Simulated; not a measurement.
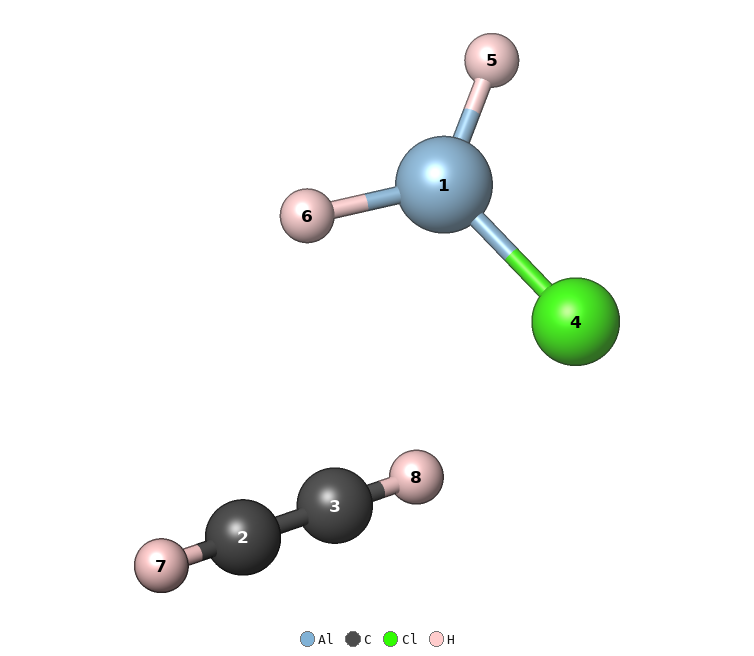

Atoms carry their numbers in the input. The geometry was computed by an optimisation with PBE0-D4/def2-TZVP. No frequency run is at hand to confirm it as a minimum.

Give the bond lengths.

| bond | length (Å) |
| --- | --- |
| Al1–Cl4 | 2.105 |
| Al1–H5 | 1.575 |
| Al1–H6 | 1.573 |
| C2–C3 | 1.198 |
| C2–H7 | 1.065 |
| C3–H8 | 1.067 |

Time and hardware: the PBE0-D4/def2-TZVP run behind this (8 atoms in its input) took 2.9 min (wall time) on 2 threads of Arm Neoverse V1. The host was shared, so the time is rough. The program was a development build.
